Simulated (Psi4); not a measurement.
# Geometry relaxation, with input and output: PH₂ (part 1 of 4)

- system: PH₂, multiplicity 2
- method: MP2/def2-TZVP, UHF (Psi4 1.11)

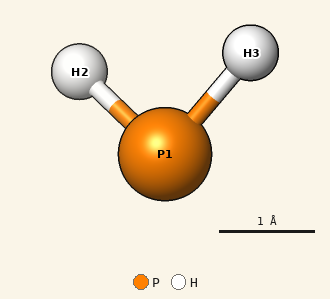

**Figure 1.** The structure as given in the input (ball-and-stick view, seen at a tilt; atoms are numbered from 1 in the order of the input). Bond lengths as drawn: H–P 1.42 Å.

Input file (h2p.in)
```
memory 1600 mb

molecule molecule1 {
  0 2
  P
  H 1 1.423741
  H 1 1.423658 2 92.17492
  symmetry c1
}

set {
  basis def2-TZVP
  reference uhf
  geom_maxiter 50
  num_frozen_docc 5
}

optimize("mp2")
print_variables()
```

Command:
```bash
psi4 h2p.in h2p.out -n 1
```

Log
```
Psi4 1.11 release

gradient() will perform analytic gradient computation.
    For method 'MP2', SCF Algorithm Type (re)set to DISK_DF.

   => Loading Basis Set <=

    Name: DEF2-TZVP
    Role: ORBITAL
    Keyword: BASIS

         ---------------------------------------------------------
                                   SCF
                              UHF Reference
                        1 Threads,   1525 MiB Core
         ---------------------------------------------------------

  ==> Geometry <==

    Molecular point group: c1
    Full point group: Cs

    Geometry (in Angstrom), charge = 0, multiplicity = 2:

       Center              X                  Y                   Z               Mass
    ------------   -----------------  -----------------  -----------------  -----------------
         P            0.043461355813     0.041844657700     0.000000000000    30.973761998420
         H            0.043461355813    -1.381896342300     0.000000000000     1.007825032230
         H           -1.379171075300     0.095873047537     0.000000000000     1.007825032230

  Running in c1 symmetry.

  Rotational constants: A =      9.13604  B =      7.95057  C =      4.25109 [cm^-1]
  Rotational constants: A = 273891.50304  B = 238351.99019  C = 127444.43943 [MHz]
  Nuclear repulsion =   11.408725508993834

  Charge       = 0
  Multiplicity = 2
  Electrons    = 17
  Nalpha       = 9
  Nbeta        = 8

  ==> Algorithm <==

  SCF Algorithm Type is DISK_DF.
  DIIS enabled.
  MOM disabled.
  Fractional occupation disabled.
  Guess Type is SAD.
  Energy threshold   = 1.00e-10
  Density threshold  = 1.00e-10
  Integral threshold = 1.00e-12

  ==> Primary Basis <==

  Basis Set: DEF2-TZVP
    Blend: DEF2-TZVP
    Number of shells: 21
    Number of basis functions: 49
    Number of Cartesian functions: 54
    Spherical Harmonics?: true
    Max angular momentum: 3

   => Loading Basis Set <=

    Name: (DEF2-TZVP AUX)
    Role: JKFIT
    Keyword: DF_BASIS_SCF

  ==> Integral Setup <==

  ==> DiskDFJK: Density-Fitted J/K Matrices <==

    J tasked:                  Yes
    K tasked:                  Yes
    wK tasked:                  No
    Integrals threads:           1
    Memory [MiB]:             1144
    Algorithm:                Core
    Integral Cache:           SAVE
    Schwarz Cutoff:          1E-12
    Fitting Condition:       1E-10

   => Auxiliary Basis Set <=

  Basis Set: (DEF2-TZVP AUX)
    Blend: DEF2-UNIVERSAL-JKFIT
    Number of shells: 50
    Number of basis functions: 164
    Number of Cartesian functions: 195
    Spherical Harmonics?: true
    Max angular momentum: 4

  Minimum eigenvalue in the overlap matrix is 1.6924093192E-02.
  Reciprocal condition number of the overlap matrix is 3.8265540691E-03.
    Using symmetric orthogonalization.

  ==> Pre-Iterations <==

  SCF Guess: Superposition of Atomic Densities via on-the-fly atomic UHF (no occupation information).

   -------------------------
    Irrep   Nso     Nmo
   -------------------------
     A         49      49
   -------------------------
    Total      49      49
   -------------------------

  ==> Iterations <==

                           Total Energy        Delta E     RMS |[F,P]|

   @DF-UHF iter SAD:  -341.37643306799077   -3.41376e+02   0.00000e+00
   @DF-UHF iter   1:  -341.85725539851069   -4.80822e-01   4.16221e-03 DIIS/ADIIS
   @DF-UHF iter   2:  -341.87835463427524   -2.10992e-02   1.29592e-03 DIIS/ADIIS
   @DF-UHF iter   3:  -341.88095930408952   -2.60467e-03   4.58391e-04 DIIS/ADIIS
   @DF-UHF iter   4:  -341.88187653375769   -9.17230e-04   1.16618e-04 DIIS/ADIIS
   @DF-UHF iter   5:  -341.88194198308969   -6.54493e-05   3.56450e-05 DIIS
   @DF-UHF iter   6:  -341.88194812692768   -6.14384e-06   1.32577e-05 DIIS
   @DF-UHF iter   7:  -341.88194911943702   -9.92509e-07   3.14420e-06 DIIS
   @DF-UHF iter   8:  -341.88194916884567   -4.94086e-08   7.73661e-07 DIIS
   @DF-UHF iter   9:  -341.88194917207488   -3.22922e-09   2.53953e-07 DIIS
   @DF-UHF iter  10:  -341.88194917251275   -4.37865e-10   1.06942e-07 DIIS
   @DF-UHF iter  11:  -341.88194917260256   -8.98126e-11   4.39363e-08 DIIS
   @DF-UHF iter  12:  -341.88194917261751   -1.49498e-11   9.47386e-09 DIIS
   @DF-UHF iter  13:  -341.88194917261779   -2.84217e-13   2.73563e-09 DIIS
   @DF-UHF iter  14:  -341.88194917261762    1.70530e-13   5.31466e-10 DIIS
   @DF-UHF iter  15:  -341.88194917261796   -3.41061e-13   8.76676e-11 DIIS
  Energy and wave function converged.

  ==> Post-Iterations <==

   @Spin Contamination Metric:   1.954299207E-02
   @S^2 Expected:                7.500000000E-01
   @S^2 Observed:                7.695429921E-01
   @S   Expected:                5.000000000E-01
   @S   Observed:                5.000000000E-01

    Orbital Energies [Eh]
    ---------------------

    Alpha Occupied:

       1A    -79.955441     2A     -7.500149     3A     -5.405185
       4A     -5.390937     5A     -5.389504     6A     -0.854207
       7A     -0.523564     8A     -0.429227     9A     -0.376244

    Alpha Virtual:

      10A      0.143793    11A      0.146257    12A      0.290940
      13A      0.298048    14A      0.341855    15A      0.386931
      16A      0.405548    17A      0.411474    18A      0.422270
      19A      0.489539    20A      0.645685    21A      0.696546
      22A      0.780076    23A      1.408327    24A      1.418620
      25A      1.453578    26A      1.459784    27A      1.483604
      28A      1.483663    29A      1.490723    30A      1.497099
      31A      1.515085    32A      1.574055    33A      1.687168
      34A      1.707747    35A      1.708679    36A      1.825239
      37A      1.902595    38A      2.109824    39A      2.230191
      40A      2.290106    41A      2.381874    42A      2.712241
      43A      2.864845    44A      2.960821    45A      3.042934
      46A      7.826520    47A      7.913674    48A      7.923508
      49A     14.344337

    Beta Occupied:

       1A    -79.947520     2A     -7.491654     3A     -5.385842
       4A     -5.385743     5A     -5.371256     6A     -0.785377
       7A     -0.517984     8A     -0.407009

    Beta Virtual:

       9A      0.038359    10A      0.150956    11A      0.157252
      12A      0.293933    13A      0.329183    14A      0.413877
      15A      0.418987    16A      0.435852    17A      0.473957
      18A      0.476703    19A      0.493674    20A      0.666083
      21A      0.724387    22A      0.787823    23A      1.411049
      24A      1.440220    25A      1.476234    26A      1.501407
      27A      1.503510    28A      1.505261    29A      1.513739
      30A      1.519840    31A      1.540809    32A      1.602442
      33A      1.704159    34A      1.721783    35A      1.766556
      36A      1.833355    37A      1.912809    38A      2.109097
      39A      2.242086    40A      2.300272    41A      2.382147
      42A      2.711837    43A      2.865875    44A      2.960343
      45A      3.042982    46A      7.857504    47A      7.916886
      48A      7.928324    49A     14.356381

    Final Occupation by Irrep:
              A
    DOCC [     8 ]
    SOCC [     1 ]
    NA   [     9 ]
    NB   [     8 ]

  @DF-UHF Final Energy:  -341.88194917261796

   => Energetics <=

    Nuclear Repulsion Energy =             11.4087255089938342
    One-Electron Energy =                -495.4645088020515686
    Two-Electron Energy =                 142.1738341204398068
    Total Energy =                       -341.8819491726179649

  UHF NO Occupations:
  HONO-2 :    7  A 1.9993700
  HONO-1 :    8  A 1.9911598
  HONO-0 :    9  A 1.0000000
  LUNO+0 :   10  A 0.0088402
  LUNO+1 :   11  A 0.0006300
  LUNO+2 :   12  A 0.0003357
  LUNO+3 :   13  A 0.0000045

Computation Completed

Properties will be evaluated at   0.000000,   0.000000,   0.000000 [a0]

Properties computed using the SCF density matrix

 Multipole Moments:

 ------------------------------------------------------------------------------------
     Multipole            Electronic (a.u.)      Nuclear  (a.u.)        Total (a.u.)
 ------------------------------------------------------------------------------------

 L = 1.  Multiply by 2.5417464519 to convert [e a0] to [Debye]
 Dipole X            :          1.1110584           -1.2921747           -0.1811162
 Dipole Y            :          1.0697898           -1.2441077           -0.1743179
 Dipole Z            :          0.0000000            0.0000000            0.0000000
 Magnitude           :                                                    0.2513759

 ------------------------------------------------------------------------------------

	total time  =          1 seconds =       0.02 minutes
  Constructing Basis Sets for DFOCC...

   => Loading Basis Set <=

    Name: (DEF2-TZVP AUX)
    Role: RIFIT
    Keyword: DF_BASIS_CC

  Module DFOCC Options:
  ----------------------------------------------------------------------------
  ACTIVE                        => (empty)
  BASIS_RELATIVISTIC            => (empty)
  BENCH                         => (empty)
  CC_DIIS_MAX_VECS              => (empty)
  CC_DIIS_MIN_VECS              => (empty)
  CC_LAMBDA                     => (empty)
  CC_MAXITER                    => (empty)
  CC_TYPE                       => (empty)
  CHOLESKY                      => (empty)
  CHOLESKY_TOLERANCE            => (empty)
  CI_TYPE                       => (empty)
  COMPUT_S2                     => (empty)
  CUBEPROP_BASIS_FUNCTIONS      => (empty)
  CUBEPROP_FILEPATH             => (empty)
  CUBEPROP_ISOCONTOUR_THRESHOLD => (empty)
  CUBEPROP_ORBITALS             => (empty)
  CUBEPROP_TASKS                => (empty)
  CUBIC_BASIS_TOLERANCE         => (empty)
  CUBIC_BLOCK_MAX_POINTS        => (empty)
  CUBIC_GRID_OVERAGE            => (empty)
  CUBIC_GRID_SPACING            => (empty)
  CUTOFF                        => (empty)
  DDX                           => (empty)
  DEBUG                         => (empty)
  DERTYPE                       => FIRST           !
  DF_BASIS_CC                   => (empty)
  DIE_IF_NOT_CONVERGED          => (empty)
  DKH_ORDER                     => (empty)
  DOCC                          => (empty)
  DO_DIIS                       => (empty)
  DO_LEVEL_SHIFT                => (empty)
  DO_SCS                        => FALSE           !
  DO_SOS                        => FALSE           !
  E3_SCALE                      => (empty)
  EKT_IP                        => (empty)
  EXTERNAL_POTENTIAL_SYMMETRY   => (empty)
  E_CONVERGENCE                 => 1e-08           !
  FREEZE_CORE                   => (empty)
  FREEZE_CORE_POLICY            => (empty)
  FROZEN_DOCC                   => (empty)
  FROZEN_UOCC                   => (empty)
  HESS_TYPE                     => (empty)
  INTEGRAL_CUTOFF               => (empty)
  INTEGRAL_PACKAGE              => (empty)
  LEVEL_SHIFT                   => (empty)
  LINEQ_SOLVER                  => (empty)
  LITERAL_CFOUR                 => (empty)
  LS_THC_BASIS_TOLERANCE        => (empty)
  LS_THC_DF                     => (empty)
  LS_THC_PRUNING_SCHEME         => (empty)
  LS_THC_RADIAL_POINTS          => (empty)
  LS_THC_SPHERICAL_POINTS       => (empty)
  LS_THC_S_EPSILON              => (empty)
  LS_THC_WEIGHTS_TOLERANCE      => (empty)
  MAT_NUM_COLUMN_PRINT          => (empty)
  MAX_MOGRAD_CONVERGENCE        => (empty)
  MAX_RADIAL_MOMENT             => (empty)
  MBIS_D_CONVERGENCE            => (empty)
  MBIS_MAXITER                  => (empty)
  MBIS_PRUNING_SCHEME           => (empty)
  MBIS_RADIAL_POINTS            => (empty)
  MBIS_SPHERICAL_POINTS         => (empty)
  MOLDEN_WITH_VIRTUAL           => (empty)
  MOLDEN_WRITE                  => (empty)
  MO_DIIS_NUM_VECS              => (empty)
  MO_MAXITER                    => (empty)
  MO_STEP_MAX                   => (empty)
  MP2_AMP_TYPE                  => (empty)
  MP2_OS_SCALE                  => (empty)
  MP2_SOS_SCALE                 => (empty)
  MP2_SOS_SCALE2                => (empty)
  MP2_SS_SCALE                  => (empty)
  MP2_TYPE                      => (empty)
  MP_TYPE                       => (empty)
  NAT_ORBS                      => FALSE           !
  NUM_FROZEN_DOCC               => 5               !
  NUM_FROZEN_UOCC               => (empty)
  NUM_GPUS                      => (empty)
  OCC_ORBS_PRINT                => (empty)
  OEPROP                        => (empty)
  OO_SCALE                      => (empty)
  OPT_METHOD                    => (empty)
  ORBITAL_OPTIMIZER_PACKAGE     => (empty)
  ORB_OPT                       => FALSE           !
  ORB_RESP_SOLVER               => (empty)
  ORTH_TYPE                     => (empty)
  PARENT_SYMMETRY               => (empty)
  PCG_BETA_TYPE                 => (empty)
  PCG_CONVERGENCE               => (empty)
  PCG_MAXITER                   => (empty)
  PCM                           => (empty)
  PE                            => (empty)
  PPL_TYPE                      => (empty)
  PRINT                         => (empty)
  PRINT_NOONS                   => (empty)
  PROPERTIES                    => (empty)
  PROPERTIES_ORIGIN             => (empty)
  PUREAM                        => (empty)
  QCHF                          => (empty)
  QC_MODULE                     => (empty)
  RAS1                          => (empty)
  RAS2                          => (empty)
  RAS3                          => (empty)
  RAS4                          => (empty)
  READ_SCF_3INDEX               => (empty)
  REGULARIZATION                => (empty)
  REG_PARAM                     => (empty)
  RELATIVISTIC                  => (empty)
  REMP_A                        => (empty)
  RESTRICTED_DOCC               => (empty)
  RESTRICTED_UOCC               => (empty)
  RMS_MOGRAD_CONVERGENCE        => (empty)
  R_CONVERGENCE                 => (empty)
  SCF_TYPE                      => DISK_DF         !
  SCREENING                     => (empty)
  SCS_TYPE                      => (empty)
  SOCC                          => (empty)
  SOS_TYPE                      => (empty)
  TRIPLES_IABC_TYPE             => (empty)
  WFN                           => (empty)
  WFN_TYPE                      => DF-OMP2         !
  WRITER_FILE_LABEL             => (empty)
  ZORA_BASIS_TOLERANCE          => (empty)
  ZORA_NR_DEBUG                 => (empty)
  ZORA_PRUNING_SCHEME           => (empty)
  ZORA_RADIAL_POINTS            => (empty)
  ZORA_SPHERICAL_POINTS         => (empty)

	Warning: cc_lambda option is changed to TRUE
	For this residual convergence, default PCG convergence is:     1.00e-07
	For this energy convergence, default residual convergence is:     3.16e-07

 ==============================================================================
 ==============================================================================
 ==============================================================================

                       DF-MP2

 ==============================================================================
 ==============================================================================
 ==============================================================================

	MO spaces...

	 FC   AOCC   BOCC  AVIR   BVIR   FV
	------------------------------------------
	  5     4     3    40     41     0
	Reading DF integrals from disk ...
	Number of basis functions in the DF-HF basis: 164
	Number of basis functions in the DF-CC basis: 143

	Minimum required memory for amplitudes:      0.59 MB

	Computing DF-MP2 energy using SCF MOs (Canonical DF-MP2)...
	=======================================================================
	Nuclear Repulsion Energy (a.u.)    :    11.40872550899383
	DF-HF Energy (a.u.)                :  -341.88194917261796
	REF Energy (a.u.)                  :  -341.88194917261796
	Alpha-Alpha Contribution (a.u.)    :    -0.01673303247528
	Alpha-Beta Contribution (a.u.)     :    -0.10612220355058
	Beta-Beta Contribution (a.u.)      :    -0.00619161683141
	Scaled_SS Correlation Energy (a.u.):    -0.00764154976890
	Scaled_OS Correlation Energy (a.u.):    -0.12734664426070
	DF-SCS-MP2 Total Energy (a.u.)     :  -342.01693736664754
	DF-SOS-MP2 Total Energy (a.u.)     :  -342.01990803723373
	DF-SCS(N)-MP2 Total Energy (a.u.)  :  -341.92229655539779
	DF-MP2 Correlation Energy (a.u.)   :    -0.12904685285728
	DF-MP2 Total Energy (a.u.)         :  -342.01099602547527
	=======================================================================

	Computing unrelaxed response density matrices...

	Forming independent-pairs...
	Number of alpha independent-pairs:360
	Number of beta independent-pairs :328
	Computing the generalized Fock matrix (GFM)...
	Computing the orbital gradient...
	Forming effective orbital gradient...
	Solving orbital Z-vector equations...

	            PCG Solver
	   ------------------------------
	Iter     RMS Z Vector        RMS Residual
	----    ---------------    ---------------
	  1         1.02e-03         4.41e-04
	  2         1.93e-04         2.24e-04
	  3         9.89e-05         5.96e-05
	  4         3.62e-05         3.00e-05
	  5         1.49e-05         1.43e-05
	  6         5.32e-06         2.98e-06
	  7         1.14e-06         5.70e-07
	  8         3.75e-07         1.45e-07
	  9         5.33e-08         3.31e-08

	Computing the relaxed PDMs and GFM...

	total time  =          0 seconds =       0.00 minutes

	Forming Gamma^tilde...
	Backtransforming OPDM, TPDM, and GFM to the AO basis...

	total time  =          0 seconds =       0.00 minutes
    Molecular point group: c1
    Full point group: Cs

    Geometry (in Bohr), charge = 0, multiplicity = 2:

       Center              X                  Y                   Z
    ------------   -----------------  -----------------  -----------------
         P            0.082130059528     0.079074942866     0.000000000000
         H            0.082130059528    -2.611405620720     0.000000000000
         H           -2.606255612470     0.181173802657     0.000000000000

  -Total gradient:
     Atom            X                  Y                   Z
    ------   -----------------  -----------------  -----------------
       1        0.003727704076     0.003622781690     0.000000000000
       2        0.000120305037    -0.003889319333    -0.000000000000
       3       -0.003848009113     0.000266537642    -0.000000000000

    			-----------------------------------------

    			 OPTKING 3.0: for geometry optimizations

    			        with contributions from

    			-----------------------------------------

	                            ===> Fragment 1 <==
```

Cost: the Psi4 run behind this (3 atoms in its input) needed 6 s on one thread of Intel Xeon 6975P-C (Granite Rapids). The host was shared with other jobs, which can slow a run.
